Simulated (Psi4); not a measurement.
# [C2H2Cl2]+ (SMILES [CH2+][C](Cl)Cl) at UTPSSh/aug-cc-pVDZ

Aim: the vertical electron affinity of [C2H2Cl2]+ at UTPSSh/aug-cc-pVDZ, from 2 runs. 

The results are computed with Psi4 1.11.

1 further run of the same task is left out (set aside as unsound or not needed).

## (1) Starting point

[C2H2Cl2]+: 6 atoms, total charge +1, spin state doublet. As SMILES, `[CH2+][C](Cl)Cl`. Geometry: relaxed at GFN2-xTB. This is one conformer, not always the lowest.

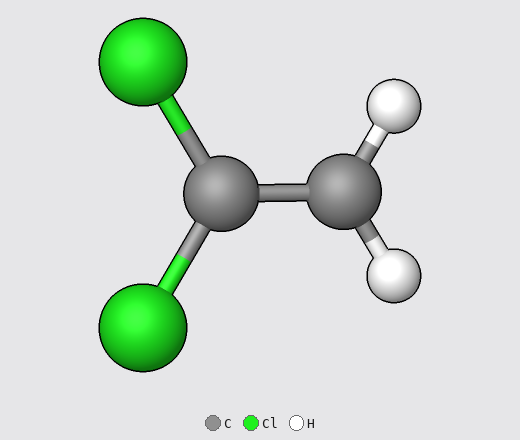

The structure, seen from a chosen angle (carbon grey, chlorine green, hydrogen white).

## (2) Energy and gradient at UTPSSh/aug-cc-pVDZ

Contents of calc.py:

```python
import psi4

psi4.set_memory(1600000000)
psi4.set_num_threads(1)
psi4.set_output_file('c2h2cl2.out', False)

molecule = psi4.geometry("""
1 2
C
C 1 1.367085
Cl 2 1.695966 1 121.10312
Cl 2 1.695988 1 121.12527 3 -179.988
H 1 1.083607 2 121.20334 3 179.95385
H 1 1.083479 5 117.54185 2 179.99459
symmetry c1
no_reorient
no_com
""")

options = {'reference': 'uks', 'puream': True, 'e_convergence': 1e-09, 'd_convergence': 1e-08, 'scf_type': 'pk', 'dft_radial_points': 99, 'dft_spherical_points': 590, 'maxiter': 200}
psi4.set_options(options)

E, wfn = psi4.gradient("tpssh/aug-cc-pVDZ", return_wfn=True)
psi4.oeprop(wfn, "WIBERG_LOWDIN_INDICES", "QUADRUPOLE", "MULLIKEN_CHARGES", title="TPSSH")
print('gradient / Eh bohr^-1')
print(E.np.round(6))
print(f'energy = {wfn.energy():.10f} Eh')
for k, v in sorted(psi4.core.scalar_variables().items()):
    print(f'{k:45s} {v:18.10f}')
```

Started as:

```
$ python calc.py
```

c2h2cl2.out:

```text
[...]
  Running in c1 symmetry.
[...]
  Nuclear repulsion =  190.955442282423064
[...]
  Multiplicity = 2
[...]
  Nalpha       = 24
  Nbeta        = 23
[...]
    Number of basis functions: 118
[...]
   @UKS iter   1:  -996.96127907280163    7.00105e-01   7.49684e-03 ADIIS/DIIS
[...]
   @UKS iter  15:  -997.49406565433537   -1.81899e-12   5.28769e-09 DIIS
[...]
   @S^2 Observed:                7.545207810E-01
[...]
    Orbital Energies [Eh]
    ---------------------
    Alpha Occupied:
       1A   -101.666341     2A   -101.666331     3A    -10.522867
       4A    -10.437477     5A     -9.654940     6A     -9.654920
       7A     -7.403604     8A     -7.403594     9A     -7.396703
      10A     -7.396698    11A     -7.390745    12A     -7.390737
      13A     -1.165950    14A     -1.074418    15A     -1.003356
      16A     -0.810553    17A     -0.731140    18A     -0.713328
      19A     -0.659991    20A     -0.641010    21A     -0.566020
      22A     -0.565504    23A     -0.537981    24A     -0.520215
    Alpha Virtual:
      25A     -0.310637    26A     -0.239172    27A     -0.196207
[...]
  @UKS Final Energy:  -997.49406565433537
   => Energetics <=
    Nuclear Repulsion Energy =            190.9554422824230642
    One-Electron Energy =               -1741.9051166602848753
    Two-Electron Energy =                 614.6601799135581814
    DFT Exchange-Correlation Energy =     -61.2045711900317713
    Empirical Dispersion Energy =           0.0000000000000000
    VV10 Nonlocal Energy =                  0.0000000000000000
    Total Energy =                       -997.4940656543353725
[...]
  -Total Gradient:
     Atom            X                  Y                   Z
    ------   -----------------  -----------------  -----------------
       1        0.000001078549    -0.000172621553     0.032381400169
       2        0.000015590594     0.000056901397    -0.044268997543
       3       -0.000008889447    -0.005274671630     0.005143284610
       4       -0.000002652227     0.005294775055     0.005189937735
       5       -0.000003427576    -0.006383258439     0.000783109777
       6       -0.000001708107     0.006478845017     0.000782424641
[...]
 Multipole Moments:
 ------------------------------------------------------------------------------------
     Multipole            Electronic (a.u.)      Nuclear  (a.u.)        Total (a.u.)
 ------------------------------------------------------------------------------------
 L = 1.  Multiply by 2.5417464519 to convert [e a0] to [Debye]
 Dipole X            :         -0.0001478            0.0001978            0.0000499
 Dipole Y            :         -0.0007132            0.0008734            0.0001603
 Dipole Z            :          3.8955604           -5.2398758           -1.3443155
 Magnitude           :                                                    1.3443155
 L = 2.  Multiply by 1.3450342976 to convert [e a0^2] to [Debye ang]
 Quadrupole XX       :        -25.2031562            0.0000071          -25.2031491
 Quadrupole XY       :          0.0300017           -0.0314407           -0.0014389
[...]
  Mulliken Charges: (a.u.)
   Center  Symbol    Alpha    Beta     Spin     Total
       1     C     2.84191  2.23651  0.60540  0.92157
       2     C     2.98100  2.89205  0.08895  0.12695
       3    CL     8.51926  8.33326  0.18600  0.14747
       4    CL     8.51926  8.33337  0.18589  0.14737
       5     H     0.56913  0.60225 -0.03312 -0.17138
       6     H     0.56943  0.60255 -0.03312 -0.17198
   Total alpha = 24.00000, Total beta = 23.00000, Total charge =  1.00000
  Wiberg Bond Indices using Orthogonal Lowdin Orbitals:
[...]
```

The script printed:

```text
gradient / Eh bohr^-1
[[ 1.0000e-06 -1.7300e-04  3.2381e-02]
 [ 1.6000e-05  5.7000e-05 -4.4269e-02]
 [-9.0000e-06 -5.2750e-03  5.1430e-03]
 [-3.0000e-06  5.2950e-03  5.1900e-03]
 [-3.0000e-06 -6.3830e-03  7.8300e-04]
 [-2.0000e-06  6.4790e-03  7.8200e-04]]
energy = -997.4940656543 Eh
CURRENT ENERGY                                   -997.4940656543
CURRENT REFERENCE ENERGY                         -997.4940656543
DD SOLVATION ENERGY                                 0.0000000000
DFT FUNCTIONAL TOTAL ENERGY                      -997.4940656543
DFT TOTAL ENERGY                                 -997.4940656543
DFT VV10 ENERGY                                     0.0000000000
DFT XC ENERGY                                     -61.2045711900
GRID ELECTRONS ALPHA                               24.0000002092
GRID ELECTRONS BETA                                23.0000002480
GRID ELECTRONS TOTAL                               47.0000004572
NUCLEAR REPULSION ENERGY                          190.9554422824
ONE-ELECTRON ENERGY                             -1741.9051166603
PCM POLARIZATION ENERGY                             0.0000000000
PE ENERGY                                           0.0000000000
SCF ITERATION ENERGY                             -997.4940656543
SCF ITERATIONS                                     15.0000000000
SCF TOTAL ENERGY                                 -997.4940656543
TWO-ELECTRON ENERGY                               614.6601799136
XC GRID RADIAL POINTS                              99.0000000000
XC GRID SPHERICAL POINTS                          590.0000000000
XC GRID TOTAL POINTS                           336972.0000000000
```

It took 2.2 min on 1 thread of Intel Xeon 6975P-C (Granite Rapids), shared host; peak memory 0.79 GiB.

## (3) Singlet neutral C2H2Cl2, same level

Contents of c2h2cl2.xyz:

```xyz
6
C2H2Cl2
C      0.019560     0.788170    -0.001230
C     -0.014450    -0.578490     0.001010
Cl     0.272620    -1.459680     1.421360
Cl    -0.344760    -1.449540    -1.416220
H     -0.162880     1.352790    -0.907940
H      0.229910     1.346750     0.903020
```

Contents of calc.py:

```python
import psi4

psi4.set_memory('1600 MB')
psi4.set_num_threads(1)
psi4.core.set_output_file('psi4.out', False)

with open('c2h2cl2.xyz') as f:
    atoms = ''.join(f.readlines()[2:])
geom = psi4.geometry('0 1\n' + atoms + 'symmetry c1')

psi4.set_options({
    'basis': 'aug-cc-pVDZ',
    'puream': True,
    'e_convergence': 1e-09,
    'd_convergence': 1e-08,
    'scf_type': 'pk',
    'dft_radial_points': 99,
    'dft_spherical_points': 590,
})

E, wfn = psi4.gradient('TPSSH', return_wfn=True)
psi4.oeprop(wfn, 'LOWDIN_CHARGES', 'MULLIKEN_CHARGES', 'DIPOLE')
print('gradient / Eh bohr^-1')
print(E.np.round(6))
print(f'energy = {wfn.energy():.10f} Eh')
```

Started as:

```
$ python calc.py
```

psi4.out:

```text
[...]
  Running in c1 symmetry.
[...]
  Nuclear repulsion =  190.955484508125068
[...]
  Multiplicity = 1
[...]
  Nalpha       = 24
  Nbeta        = 24
[...]
    Number of basis functions: 118
[...]
   @RKS iter   1:  -997.43120379725121    2.30181e-01   7.14059e-03 DIIS/ADIIS
[...]
   @RKS iter  11:  -997.83864250900683   -4.95675e-11   8.03541e-09 DIIS
[...]
    Orbital Energies [Eh]
    ---------------------
    Doubly Occupied:
       1A   -101.417665     2A   -101.417636     3A    -10.246998
       4A    -10.150694     5A     -9.408574     6A     -9.408541
       7A     -7.157580     8A     -7.157552     9A     -7.146782
      10A     -7.146756    11A     -7.146242    12A     -7.146216
      13A     -0.915473    14A     -0.833309    15A     -0.728941
      16A     -0.564497    17A     -0.484265    18A     -0.461209
      19A     -0.405101    20A     -0.398328    21A     -0.333596
      22A     -0.327524    23A     -0.309935    24A     -0.247126
[...]
  @RKS Final Energy:  -997.83864250900683
   => Energetics <=
    Nuclear Repulsion Energy =            190.9554845081250676
    One-Electron Energy =               -1753.7659465352928692
    Two-Electron Energy =                 626.4650231756397716
    DFT Exchange-Correlation Energy =     -61.4932036574787162
    Empirical Dispersion Energy =           0.0000000000000000
    VV10 Nonlocal Energy =                  0.0000000000000000
    Total Energy =                       -997.8386425090068315
[...]
  -Total Gradient:
     Atom            X                  Y                   Z
    ------   -----------------  -----------------  -----------------
       1        0.000719683907     0.027533457061     0.000119343360
       2       -0.001517349524    -0.060172642400     0.000056217017
       3       -0.003130990307     0.015299654143    -0.016233915950
       4        0.003887089378     0.015133552602     0.016151179013
       5        0.000921559078     0.001079141058     0.004011134854
       6       -0.000880290216     0.001113843738    -0.004103908875
[...]
 Multipole Moments:
 ------------------------------------------------------------------------------------
     Multipole            Electronic (a.u.)      Nuclear  (a.u.)        Total (a.u.)
 ------------------------------------------------------------------------------------
 L = 1.  Multiply by 2.5417464519 to convert [e a0] to [Debye]
 Dipole X            :         -0.1186478            0.1299774            0.0113296
 Dipole Y            :         -4.7831391            5.2382543            0.4551152
 Dipole Z            :          0.0084793           -0.0093967           -0.0009174
 Magnitude           :                                                    0.4552571
[...]
  Mulliken Charges: (a.u.)
   Center  Symbol    Alpha    Beta     Spin     Total
       1     C     2.59788  2.59788  0.00000  0.80424
       2     C     2.96763  2.96763  0.00000  0.06475
       3    CL     8.56677  8.56677  0.00000 -0.13353
       4    CL     8.56679  8.56679  0.00000 -0.13359
       5     H     0.65032  0.65032  0.00000 -0.30064
       6     H     0.65061  0.65061  0.00000 -0.30122
   Total alpha = 24.00000, Total beta = 24.00000, Total charge =  0.00000
  Lowdin Charges: (a.u.)
   Center  Symbol    Alpha    Beta     Spin     Total
[...]
```

On the terminal:

```text
gradient / Eh bohr^-1
[[ 7.2000e-04  2.7533e-02  1.1900e-04]
 [-1.5170e-03 -6.0173e-02  5.6000e-05]
 [-3.1310e-03  1.5300e-02 -1.6234e-02]
 [ 3.8870e-03  1.5134e-02  1.6151e-02]
 [ 9.2200e-04  1.0790e-03  4.0110e-03]
 [-8.8000e-04  1.1140e-03 -4.1040e-03]]
energy = -997.8386425090 Eh
```

Run time: 96 s. Hardware: 1 thread of Intel Xeon 6975P-C (Granite Rapids), shared host; peak memory 0.79 GiB.

## (4) What came out

Level: UTPSSh/aug-cc-pVDZ.

| quantity | value |
| --- | --- |
| doublet [C2H2Cl2]+: total energy | -997.49407 Eh |
| doublet [C2H2Cl2]+: HOMO energy (highest over α and β) | -14.16 eV |
| doublet [C2H2Cl2]+: LUMO energy (lowest over α and β) | -12.03 eV |
| doublet [C2H2Cl2]+: ⟨S²⟩ | 0.755 |
| doublet [C2H2Cl2]+: largest force on an atom | 2.276 eV/Å |
| singlet neutral C2H2Cl2: total energy | -997.83864 Eh |
| singlet neutral C2H2Cl2: dipole moment | 1.16 D |
| singlet neutral C2H2Cl2: HOMO energy | -6.72 eV |
| singlet neutral C2H2Cl2: LUMO energy | -1.30 eV |
| singlet neutral C2H2Cl2: HOMO–LUMO gap | 5.42 eV |
| singlet neutral C2H2Cl2: largest force on an atom | 3.095 eV/Å |
| vertical electron affinity (to the singlet neutral) | 9.376 eV |

At fixed nuclei the extra electron is bound by 9.38 eV (905 kJ/mol). The largest force (doublet [C2H2Cl2]+) is 2.28 eV/Å: the shape isn't a stationary point for this species at this level.
